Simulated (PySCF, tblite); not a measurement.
**C5H12BNSi: geometry, infrared bands and NMR shifts**

Wanted: the infrared bands and NMR shifts of C5H12BNSi (`CC#[N+][BH2-][C@@H]1C[Si@@H]1C`), by calculation.

The runs use tblite 0.8.0 and PySCF 2.14.0, with density-fitted response routines of our own; the level of theory stands in each step. All values are computed, except where a source is named. Atoms are numbered from 0 throughout.

## 1. Starting geometry

20 atoms, charge 0, multiplicity 1; geometry from: force field or distance geometry start.

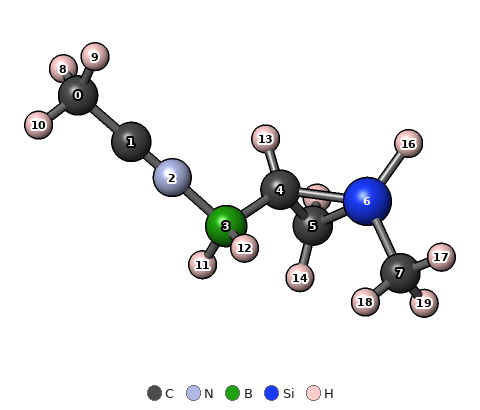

The starting geometry (carbon dark grey, nitrogen light blue, boron green, silicon blue, hydrogen pink), atoms numbered.

## 2. Optimising the geometry with GFN2-xTB

The job: settings as JSON, then the geometry in Å.

```
{"job": {"kind": "relax", "xc": "GFN2-xTB", "basis": "xTB"}, "charge": 0, "multiplicity": 1}
C      4.329300     0.283700     0.190200
C      2.883000     0.229500    -0.134600
N      1.768100     0.178300    -0.381900
B      0.290200     0.137600    -0.734800
C     -0.474000    -0.560000     0.478000
C     -1.589700    -1.534500     0.172900
Si    -2.092100     0.034300     1.091800
C     -3.226300     1.078700     0.074900
H      4.690900    -0.718300     0.564500
H      4.516200     0.991000     1.034100
H      4.820800     0.591100    -0.745100
H      0.218300    -0.630100    -1.641400
H     -0.080300     1.212200    -0.995000
H      0.233900    -0.924800     1.268000
H     -1.866600    -1.574200    -0.896800
H     -1.561000    -2.473100     0.747600
H     -2.305600    -0.062700     2.548400
H     -3.700100     1.818500     0.740600
H     -2.784000     1.534000    -0.805900
H     -4.075800     0.399400    -0.217400
```

On the command line:

```sh
> OMP_NUM_THREADS=1 python probes_run.py task.json out
```

The driver reads the jobs from task.json and runs them one after another.

The log of the run:

```text
step      E/eV     max force
  0    -614.71903    2.439
  1    -614.81439    5.065
  2    -614.97080    1.145
  3    -615.03857    0.695
  4    -615.09253    0.436
  5    -615.12420    0.352
  6    -615.14485    0.295
  7    -615.16113    0.245
  8    -615.16920    0.211
  9    -615.17579    0.181
 10    -615.18166    0.193
 11    -615.18648    0.167
 12    -615.18953    0.119
 13    -615.19169    0.118
 14    -615.19404    0.146
 15    -615.19702    0.183
 16    -615.20023    0.145
 17    -615.20303    0.116
 18    -615.20531    0.106
 19    -615.20744    0.140
 20    -615.20938    0.137
 21    -615.21094    0.075
 22    -615.21221    0.086
 23    -615.21344    0.118
 24    -615.21491    0.140
 25    -615.21656    0.124
 26    -615.21808    0.085
 27    -615.21936    0.085
 28    -615.22069    0.098
 29    -615.22229    0.119
 30    -615.22389    0.105
 31    -615.22521    0.090
 32    -615.22627    0.073
 33    -615.22730    0.105
 34    -615.22829    0.090
 35    -615.22895    0.037
 36    -615.22925    0.035
 37    -615.22943    0.033
 38    -615.22964    0.037
 39    -615.22990    0.038
 40    -615.23015    0.040
 41    -615.23039    0.045
 42    -615.23067    0.045
 43    -615.23103    0.045
 44    -615.23144    0.047
 45    -615.23180    0.044
 46    -615.23212    0.045
 47    -615.23248    0.046
 48    -615.23296    0.070
 49    -615.23355    0.087
 50    -615.23413    0.073
 51    -615.23460    0.040
 52    -615.23499    0.043
 53    -615.23540    0.059
 54    -615.23591    0.083
 55    -615.23654    0.086
 56    -615.23718    0.062
 57    -615.23772    0.046
 58    -615.23816    0.046
 59    -615.23864    0.058
 60    -615.23933    0.068
 61    -615.24021    0.078
 62    -615.24072    0.103
 63    -615.24144    0.044
 64    -615.24172    0.038
 65    -615.24204    0.038
 66    -615.24224    0.033
 67    -615.24247    0.036
 68    -615.24259    0.034
 69    -615.24273    0.035
 70    -615.24294    0.044
 71    -615.24329    0.047
 72    -615.24369    0.046
 73    -615.24404    0.042
 74    -615.24436    0.040
 75    -615.24475    0.053
 76    -615.24521    0.082
 77    -615.24580    0.072
 78    -615.24652    0.062
 79    -615.24766    0.066
 80    -615.24818    0.068
 81    -615.24913    0.052
 82    -615.24981    0.067
 83    -615.25045    0.062
 84    -615.25123    0.061
 85    -615.25189    0.067
 86    -615.25235    0.070
 87    -615.25290    0.066
 88    -615.25382    0.073
 89    -615.25482    0.087
 90    -615.25571    0.072
 91    -615.25625    0.067
 92    -615.25679    0.062
 93    -615.25750    0.065
 94    -615.25849    0.063
 95    -615.25929    0.064
 96    -615.25987    0.049
 97    -615.26030    0.034
 98    -615.26063    0.041
 99    -615.26085    0.061
100    -615.26113    0.056
101    -615.26134    0.031
102    -615.26175    0.033
103    -615.26202    0.051
104    -615.26236    0.045
105    -615.26263    0.122
106    -615.26301    0.157
107    -615.26356    0.081
108    -615.26441    0.162
109    -615.26478    0.059
110    -615.26513    0.043
111    -615.26603    0.083
112    -615.26689    0.096
113    -615.26907    0.079
114    -615.27018    0.083
115    -615.27051    0.191
116    -615.27245    0.115
117    -615.27390    0.099
118    -615.27438    0.313
119    -615.27747    0.092
120    -615.27884    0.067
121    -615.27451    0.412
122    -615.28091    0.063
123    -615.28215    0.061
124    -615.28265    0.352
125    -615.28605    0.061
126    -615.28763    0.081
127    -615.28934    0.335
128    -615.29267    0.091
129    -615.29444    0.086
130    -615.29715    0.225
131    -615.29970    0.097
132    -615.30088    0.093
133    -615.30277    0.115
134    -615.30410    0.079
135    -615.30512    0.068
136    -615.30653    0.061
137    -615.30717    0.093
138    -615.30786    0.064
139    -615.30868    0.045
140    -615.30926    0.044
141    -615.30993    0.068
142    -615.31056    0.063
143    -615.31136    0.055
144    -615.31236    0.077
145    -615.31331    0.077
146    -615.31411    0.097
147    -615.31490    0.112
148    -615.31563    0.084
149    -615.31643    0.069
150    -615.31734    0.067
151    -615.31845    0.061
152    -615.31966    0.129
153    -615.32024    0.147
154    -615.32163    0.091
155    -615.32242    0.089
156    -615.32304    0.061
157    -615.32339    0.042
158    -615.32381    0.052
159    -615.32416    0.048
160    -615.32449    0.043
161    -615.32490    0.050
162    -615.32539    0.051
163    -615.32578    0.035
164    -615.32600    0.038
165    -615.32614    0.035
166    -615.32630    0.037
167    -615.32649    0.049
168    -615.32669    0.043
169    -615.32688    0.036
170    -615.32705    0.030
171    -615.32718    0.025
172    -615.32729    0.028
173    -615.32742    0.037
174    -615.32760    0.037
175    -615.32782    0.041
176    -615.32808    0.057
177    -615.32837    0.044
178    -615.32870    0.060
179    -615.32912    0.062
180    -615.32947    0.043
181    -615.32964    0.137
182    -615.32995    0.061
183    -615.33016    0.027
184    -615.33042    0.027
185    -615.33070    0.034
186    -615.33093    0.028
187    -615.33106    0.043
188    -615.33114    0.049
189    -615.33123    0.056
190    -615.33138    0.051
191    -615.33156    0.042
192    -615.33183    0.038
193    -615.33219    0.081
194    -615.33265    0.105
195    -615.33316    0.156
196    -615.33359    0.063
197    -615.33385    0.055
198    -615.33411    0.030
199    -615.33439    0.026
200    -615.33465    0.031
201    -615.33488    0.032
202    -615.33502    0.020
203    -615.33512    0.021
204    -615.33521    0.032
205    -615.33529    0.033
206    -615.33536    0.026
207    -615.33540    0.018
208    -615.33545    0.019
209    -615.33551    0.019
210    -615.33559    0.024
211    -615.33568    0.019
212    -615.33575    0.018
213    -615.33580    0.016
214    -615.33583    0.016
215    -615.33588    0.019
216    -615.33594    0.022
217    -615.33601    0.022
218    -615.33612    0.030
219    -615.33629    0.043
220    -615.33658    0.057
221    -615.33706    0.056
222    -615.33772    0.061
223    -615.33857    0.076
224    -615.33759    0.232
225    -615.33981    0.100
226    -615.34038    0.071
227    -615.34163    0.120
228    -615.34260    0.145
229    -615.34348    0.062
230    -615.34438    0.060
231    -615.34566    0.133
232    -615.34635    0.079
233    -615.34721    0.072
234    -615.34792    0.168
235    -615.34865    0.068
236    -615.34932    0.047
237    -615.35051    0.090
238    -615.35107    0.057
239    -615.35165    0.096
240    -615.35207    0.066
241    -615.35251    0.044
242    -615.35264    0.031
243    -615.35266    0.067
244    -615.35280    0.014
245    -615.35285    0.012
246    -615.35295    0.021
247    -615.35300    0.020
248    -615.35308    0.022
249    -615.35313    0.019
250    -615.35320    0.017
251    -615.35326    0.019
252    -615.35333    0.017
253    -615.35339    0.015
254    -615.35343    0.016
255    -615.35347    0.014
256    -615.35351    0.014
257    -615.35355    0.013
258    -615.35359    0.011
259    -615.35360    0.007
```

Wall time 3.4 s (1 thread of Arm Neoverse N1, shared host); peak memory 0.18 GiB.

Step by step: (not every step is listed)

```tsv
step	energy from step 0 (eV)	largest force (eV/Å)
0	0.0000	2.4394
1	-0.0954	5.0650
2	-0.2518	1.1447
3	-0.3195	0.6954
4	-0.3735	0.4360
5	-0.4052	0.3524
6	-0.4258	0.2953
7	-0.4421	0.2446
8	-0.4502	0.2106
32	-0.5072	0.0730
56	-0.5181	0.0616
80	-0.5292	0.0681
104	-0.5433	0.0446
128	-0.5736	0.0910
152	-0.6006	0.1291
176	-0.6091	0.0568
200	-0.6156	0.0314
224	-0.6186	0.2323
248	-0.6341	0.0217
254	-0.6344	0.0158
255	-0.6344	0.0141
256	-0.6345	0.0138
257	-0.6345	0.0127
258	-0.6346	0.0106
259	-0.6346	0.0071
```

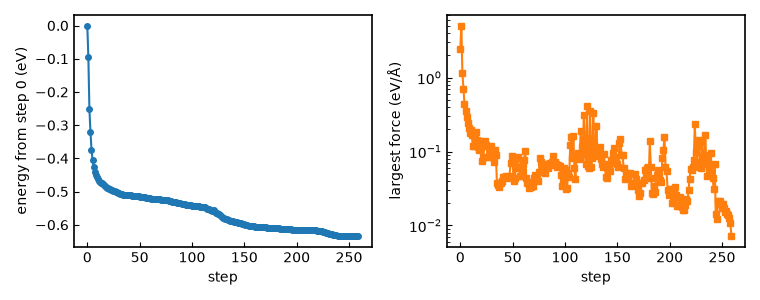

Energy and force, step by step.

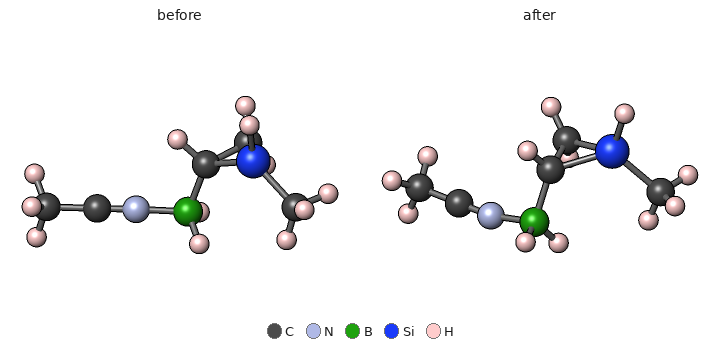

The geometry before (left) and after (right).

Close pairs (by a distance rule), those that changed most:

```tsv
bond	before (Å)	after (Å)	change (Å)
C4–Si6	1.830	1.884	+0.055
C0–C1	1.483	1.433	-0.051
N2–B3	1.520	1.475	-0.045
Si6–C7	1.847	1.891	+0.044
C7–H19	1.126	1.086	-0.040
C0–H8	1.129	1.091	-0.038
C4–H13	1.122	1.089	-0.033
C4–C5	1.512	1.543	+0.031
```

The final coordinates are the input of the step that follows.

## 3. Harmonic vibrations with GFN2-xTB

The job: settings as JSON, then the geometry in Å.

```
{"job": {"kind": "ir", "xc": "GFN2-xTB", "basis": "xTB"}, "charge": 0, "multiplicity": 1}
C      3.879941    -0.507367    -0.179914
C      2.637165     0.203721    -0.228590
N      1.636805     0.773425    -0.260204
B      0.256133     1.279651    -0.150555
C     -0.394998     0.257164     0.930290
C     -0.665482    -1.207588     0.527291
Si    -2.216056    -0.226957     0.949804
C     -3.399756     0.293372    -0.429430
H      3.687651    -1.569682    -0.025056
H      4.486246    -0.130565     0.644030
H      4.425570    -0.374771    -1.114702
H     -0.210030     1.196073    -1.244988
H      0.336682     2.400667     0.246138
H      0.063931     0.328791     1.914759
H     -0.461220    -1.451076    -0.507417
H     -0.279681    -1.971380     1.191281
H     -2.862279    -0.496734     2.233900
H     -2.848231     0.547572    -1.328263
H     -4.101428    -0.499029    -0.674817
H     -3.976113     1.165392    -0.135379
```

The log of the run:

```text
mode    cm-1     km/mol
  1      16.3      0.09
  2      29.8      5.36
  3      56.6      6.67
  4      97.1      0.17
  5     105.6      1.07
  6     159.8      1.33
  7     162.2      1.97
  8     215.2      4.69
  9     264.9      7.22
 10     317.0      3.87
 11     332.7      0.26
 12     382.1      4.13
 13     476.7     75.83
 14     608.6     85.87
 15     659.7     13.49
 16     669.8     21.01
 17     702.1     11.32
 18     735.6     25.31
 19     774.0     26.56
 20     813.0     49.24
 21     821.4     20.67
 22     835.8    108.12
 23     852.1    103.33
 24     920.8     34.28
 25     970.9     35.76
 26     998.6     12.99
 27    1006.8     11.31
 28    1023.8     33.22
 29    1032.7      2.04
 30    1064.2     66.88
 31    1069.7    124.38
 32    1127.0     76.73
 33    1175.0     26.96
 34    1241.2     11.04
 35    1367.1      7.95
 36    1370.5     19.00
 37    1420.1     13.57
 38    1421.5     12.88
 39    1453.0      1.07
 40    1483.4      0.39
 41    1491.4      0.22
 42    2249.3    384.04
 43    2362.6    175.57
 44    2421.1    177.61
 45    2438.0    200.35
 46    2966.8     78.36
 47    2997.0      2.71
 48    3001.0      6.60
 49    3007.8      4.59
 50    3029.2     62.76
 51    3030.4     29.74
 52    3040.3     31.16
 53    3043.5     50.17
 54    3056.0     28.01
```

Wall time 1.3 s (1 thread of Arm Neoverse N1, shared host); peak memory 0.18 GiB.

Which atoms move in the most intense modes:

```tsv
cm⁻¹	km/mol	atoms
609	85.9	H16 83 %
836	108.1	H18 42 %, C7 14 %, H19 12 %
852	103.3	H19 16 %, H17 14 %, Si6 13 %, B3 12 %
1070	124.4	H13 26 %, N2 14 %, H15 12 %, C0 12 %
2249	384.0	H16 97 %
2363	175.6	C1 58 %, N2 38 %
2421	177.6	H11 73 %, H12 17 %
2438	200.3	H12 75 %, H11 18 %
```

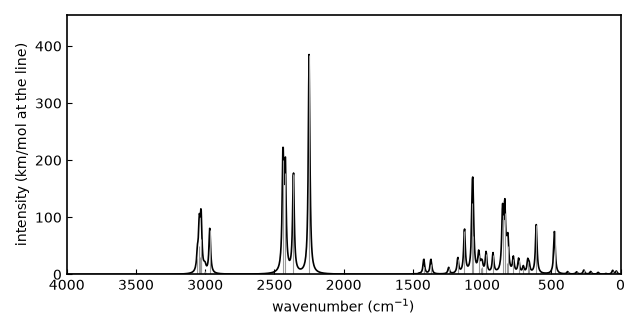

The infrared spectrum from these modes, unscaled. Lines are broadened to a width of 14 cm⁻¹ (Lorentzian).

(Continued in part 2 of 2.)
